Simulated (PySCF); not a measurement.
**C$_{3}$H$_{9}$AlF$_{2}$O: NMR shielding calculation**

C$_{3}$H$_{9}$AlF$_{2}$O, SMILES C[O+]([AlH3-])CC(F)F, computed with GIAO KT2/pcSseg-1 NMR shielding, non-relativistic, gas phase (PySCF 2.14.0).

Some settings of this run were made unusual or wrong on purpose. The geometry comes from this level: GFN2-xTB, altered.

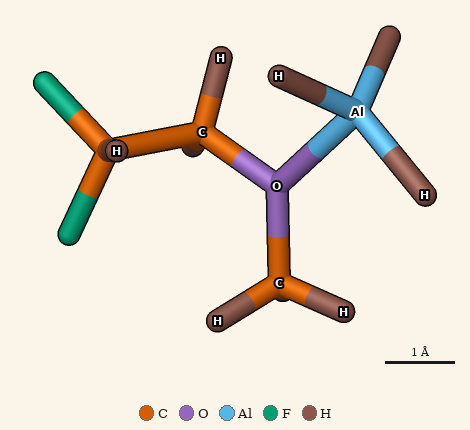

*The structure (stick view, seen at a tilt). Sticks mark near contacts.*

**Input**
```
{"job": {"kind": "nmr", "xc": "KT2", "basis": "pcSseg-1", "pop": false, "scf": {"max_cycle": 72}}, "charge": 0, "multiplicity": 1}
C     -0.540054     1.641838    -0.407166
O     -0.555121     0.203816    -0.152612
Al    -1.832518    -0.943986     0.765856
C      0.581306    -0.539815    -0.645732
C      1.861204    -0.360928     0.255376
F      2.471872     0.875896     0.026561
F      2.806605    -1.321508    -0.078184
H     -1.512077     2.030130    -0.004426
H      0.315045     2.145126     0.120177
H     -0.476545     1.843978    -1.512500
H     -2.190136    -1.922344    -0.480513
H     -0.816338    -1.560165     1.880178
H     -2.849337     0.243968     1.172930
H      0.279923    -1.627397    -0.600555
H      0.824829    -0.256106    -1.711704
H      1.623516    -0.443291     1.360562
```

The first line tells a small driver script what to run in PySCF; the rest is the geometry in Å.

Hardware: 1 CPU thread, shared host.

Launched with:
```bash
OMP_NUM_THREADS=1 python <driver script> task.json out
```

**What the program printed**
```
final grid: 128280 points
cycle   1  E = -644.7577672459  dE =  3.606e-01  |g| = 9.665e-01  |ddm| = 3.226e+00
cycle   2  E = -644.3005586394  dE =  4.572e-01  |g| = 1.925e+00  |ddm| = 1.743e+00
cycle   3  E = -644.9115706571  dE = -6.110e-01  |g| = 1.119e-01  |ddm| = 1.242e+00
cycle   4  E = -644.9142748487  dE = -2.704e-03  |g| = 5.341e-02  |ddm| = 1.372e-01
cycle   5  E = -644.9147912952  dE = -5.164e-04  |g| = 2.167e-02  |ddm| = 4.743e-02
cycle   6  E = -644.9148610503  dE = -6.976e-05  |g| = 6.500e-03  |ddm| = 1.587e-02
cycle   7  E = -644.9148696600  dE = -8.610e-06  |g| = 1.161e-03  |ddm| = 5.986e-03
cycle   8  E = -644.9148699281  dE = -2.680e-07  |g| = 3.995e-04  |ddm| = 1.321e-03
cycle   9  E = -644.9148699626  dE = -3.451e-08  |g| = 1.085e-04  |ddm| = 3.673e-04
cycle  10  E = -644.9148699647  dE = -2.179e-09  |g| = 4.305e-05  |ddm| = 1.199e-04
cycle  11  E = -644.9148699650  dE = -2.619e-10  |g| = 2.210e-05  |ddm| = 3.796e-05
converged SCF energy = -644.9148699650

GIAO shielding tensors (ppm)
atom      isotropic    diamagn.    paramagn.     s11        s22        s33       span
  0 C      110.627     246.794    -136.167     73.360     83.314    175.206    101.847
  1 O      298.449     400.800    -102.351    263.013    283.450    348.884     85.871
  2 Al     400.355     798.109    -397.755    359.330    399.257    442.477     83.147
  3 C       98.000     250.347    -152.346     76.617     80.229    137.155     60.538
  4 C       51.365     246.376    -195.010     33.192     53.140     67.764     34.573
  5 F      262.556     474.779    -212.224    153.701    310.339    323.628    169.927
  6 F      274.559     469.609    -195.050    148.057    304.047    371.573    223.516
  7 H       26.227      28.793      -2.566     22.333     24.851     31.497      9.164
  8 H       26.458      29.561      -3.103     22.256     25.674     31.443      9.187
  9 H       27.059      28.702      -1.642     23.875     24.617     32.685      8.810
 10 H       26.505      29.451      -2.946     23.455     25.632     30.428      6.972
 11 H       26.538      30.052      -3.514     23.191     26.424     30.000      6.809
 12 H       26.707      29.851      -3.144     23.436     26.038     30.647      7.211
 13 H       25.887      30.325      -4.438     21.707     26.883     29.070      7.363
 14 H       26.941      29.801      -2.861     23.856     26.452     30.514      6.658
 15 H       24.021      28.676      -4.655     22.452     23.539     26.073      3.622
```

**What the run reported**

| quantity | value |
| --- | --- |
| outcome | converged |
| total energy | −644.914870 hartree |
| HOMO | −6.37 eV |
| LUMO | −1.19 eV |
| dipole moment | 3.42 D |
| isotropic shielding, C | 51.4 to 110.6 ppm |
| isotropic shielding, O | 298.4 ppm |
| isotropic shielding, Al | 400.4 ppm |
| isotropic shielding, F | 262.6 to 274.6 ppm |
| isotropic shielding, H | 24.0 to 27.1 ppm |
| wall time | 21 s |
| peak memory | 0.94 GiB |

**What went wrong**

Some settings of this run were drawn to be unusual or wrong. It converged; results that depend on the unusual settings are not reference values.

Hardware: one thread of Arm Neoverse V2. The machine was shared with other jobs.
